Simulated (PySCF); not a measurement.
# A base run of H4SSe and its variants

What does each single edit do to the base result for H4SSe?

The runs use PySCF 2.14.0; method and basis as typed in the scripts.

1 further run of the same task is left out (it didn't finish).

### 1 The starting structure

H4SSe: 6 atoms, charge 0, spin multiplicity 1.

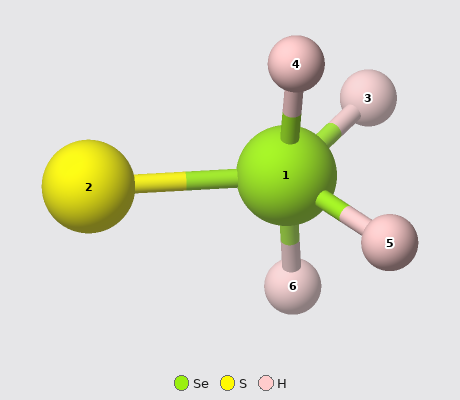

Start geometry, drawn with selenium green, sulfur yellow, hydrogen pink; atoms are numbered from 1 in the order of the file.

Geometry (Å):

```mol
H4SSe
  3D, bonds by distance, orders not assigned

  6  5  0  0  0  0  0  0  0  0999 V2000
    0.0000    0.5065    0.2364 Se  0  0
    0.0000   -1.3905   -0.6491 S   0  0
    0.0000    0.9060    1.6961 H   0  0
    1.5614    0.5837    0.2725 H   0  0
    0.0000    1.8820   -0.3947 H   0  0
   -1.5614    0.5837    0.2725 H   0  0
  1  2  8  0
  1  3  8  0
  1  4  8  0
  1  5  8  0
  1  6  8  0
M  END
```

### 2 The base run

Contents of input.py:

```python
from pyscf import gto, scf, mp

mol = gto.M(
    atom='Se 0 0.5065 0.2364; S 0 -1.3905 -0.6491; H 0 0.906 1.6961; H 1.5614 0.5837 0.2725; H 0 1.882 -0.3947; H -1.5614 0.5837 0.2725',
    basis='crenbl',
    ecp={'Se': 'crenbl', 'S': 'crenbl'},
    charge=0,
    spin=0,
    symmetry=True,
    verbose=3,
)
mf = scf.RHF(mol)
mf.kernel()
mp.MP2(mf).kernel()
mf.dip_moment()
print('orbital energies (hartree):', mf.mo_energy[..., max(0, mol.nelec[1]-3):mol.nelec[0]+3].round(4))
```

Command:

```sh
$ OMP_NUM_THREADS=1 python input.py
```

Its log is not repeated here.

In short: E(SCF) = -143.345609 Eh, E(MP2) − E(SCF) = -0.40955 Eh, μ = 5.18 D (of the SCF density).

### 3 B3lyp (RKS)

Variant 1 changes functional: none (Hartree–Fock) → b3lyp; SCF type: RHF → RKS; step after the SCF: mp2 → analyze.

Edit input.py of step 2 so:

```diff
@@ -1,2 +1,2 @@
-from pyscf import gto, scf, mp
+from pyscf import gto, dft
 
@@ -11,5 +11,5 @@
 )
-mf = scf.RHF(mol)
+mf = dft.RKS(mol, xc='b3lyp')
 mf.kernel()
-mp.MP2(mf).kernel()
+mf.mulliken_pop()
 mf.dip_moment()
```

Command:

```sh
$ OMP_NUM_THREADS=1 python input.py
```

Standard output:

```text
converged SCF energy = -146.461073625256
 ** Mulliken pop  **
pop of  0 Se 4s          -0.29572
pop of  0 Se 5s           1.36437
pop of  0 Se 6s           0.72130
pop of  0 Se 4px         -0.02240
pop of  0 Se 4py         -0.02367
pop of  0 Se 4pz         -0.02212
pop of  0 Se 5px          0.78008
pop of  0 Se 5py          0.80898
pop of  0 Se 5pz          0.76711
pop of  0 Se 6px          0.62587
pop of  0 Se 6py          0.42523
pop of  0 Se 6pz          0.51268
pop of  0 Se 3dxy         0.03428
pop of  0 Se 3dyz         0.03425
pop of  0 Se 3dz^2        0.03432
pop of  0 Se 3dxz         0.03428
pop of  0 Se 3dx2-y2      0.03445
pop of  0 Se 4dxy         0.39176
pop of  0 Se 4dyz         0.39141
pop of  0 Se 4dz^2        0.39198
pop of  0 Se 4dxz         0.39181
pop of  0 Se 4dx2-y2      0.39326
pop of  0 Se 5dxy         0.98722
pop of  0 Se 5dyz         0.98659
pop of  0 Se 5dz^2        0.98776
pop of  0 Se 5dxz         0.98740
pop of  0 Se 5dx2-y2      0.99021
pop of  0 Se 6dxy         0.58708
pop of  0 Se 6dyz         0.58751
pop of  0 Se 6dz^2        0.58734
pop of  0 Se 6dxz         0.58658
pop of  0 Se 6dx2-y2      0.58837
pop of  1 S 3s           -0.00007
pop of  1 S 4s           -0.23066
pop of  1 S 5s            1.25425
pop of  1 S 6s            0.99099
pop of  1 S 3px          -0.00057
pop of  1 S 3py          -0.00025
pop of  1 S 3pz          -0.00041
pop of  1 S 4px          -0.00933
pop of  1 S 4py          -0.00538
pop of  1 S 4pz          -0.00736
pop of  1 S 5px           0.88676
pop of  1 S 5py           0.49798
pop of  1 S 5pz           0.69114
pop of  1 S 6px           1.09163
pop of  1 S 6py           0.40748
pop of  1 S 6pz           0.81092
pop of  2 H 1s            0.00651
pop of  2 H 2s            0.10973
pop of  2 H 3s            0.61931
pop of  2 H 4s            0.21486
pop of  3 H 1s            0.00673
pop of  3 H 2s            0.11140
pop of  3 H 3s            0.62793
pop of  3 H 4s            0.29020
pop of  4 H 1s            0.00651
pop of  4 H 2s            0.10973
pop of  4 H 3s            0.61931
pop of  4 H 4s            0.21485
pop of  5 H 1s            0.00673
pop of  5 H 2s            0.11140
pop of  5 H 3s            0.62793
pop of  5 H 4s            0.29020
 ** Mulliken atomic charges  **
charge of    0Se =      0.35043
charge of    1S =     -0.37710
charge of    2H =      0.04959
charge of    3H =     -0.03626
charge of    4H =      0.04960
charge of    5H =     -0.03626
Dipole moment(X, Y, Z, Debye): -0.00000,  4.05029,  1.89053
orbital energies (hartree): [-2.604e-01 -2.496e-01 -2.249e-01 -1.031e-01 -3.970e-02 -2.000e-04]
```

Wall time 6.2 s (1 thread of Arm Neoverse N1, shared host); peak memory 0.29 GiB.

This run: E(SCF) = -146.461074 Eh, μ = 4.47 D.

### 4 Smearing width 0.005 hartree

Variant 2 changes smearing width: none → 0.005 hartree; step after the SCF: mp2 → none.

Edit input.py of step 2 so:

```diff
@@ -1,2 +1,2 @@
-from pyscf import gto, scf, mp
+from pyscf import gto, scf
 
@@ -12,4 +12,4 @@
 mf = scf.RHF(mol)
+mf = scf.addons.smearing_(mf, sigma=0.005, method='fermi')
 mf.kernel()
-mp.MP2(mf).kernel()
 mf.dip_moment()
```

Command:

```sh
$ OMP_NUM_THREADS=1 python input.py
```

Standard output:

```text
converged SCF energy = -143.345609460215
Dipole moment(X, Y, Z, Debye):  0.00000,  4.69480,  2.19132
orbital energies (hartree): [-0.3526 -0.3461 -0.3323  0.0275  0.0798  0.1317]
```

Run time: 1.5 s. Hardware: 1 thread of Arm Neoverse N1, shared host.

Outcome: E(SCF) = -143.345609 Eh (no change), μ = 5.18 D.

The energy is that at the smeared occupations, without the entropy term.

### 5 All runs together

| run | E(SCF) (hartree) | from base (eV) | SCF dipole (D) | after the SCF |
| --- | --- | --- | --- | --- |
| base | -143.345609 | 0 | 5.18 | MP2 correlation -11.144 eV |
| b3lyp (RKS) | -146.461074 | not comparable | 4.47 | n/a |
| smearing width 0.005 hartree | -143.345609 | 0.0000 | 5.18 | n/a |

With smearing width 0.005 hartree the SCF ends at the base energy. A lower total energy from another functional means nothing by itself. The dearest run is “b3lyp (RKS)”, at 6.2 s against 1.9 s.
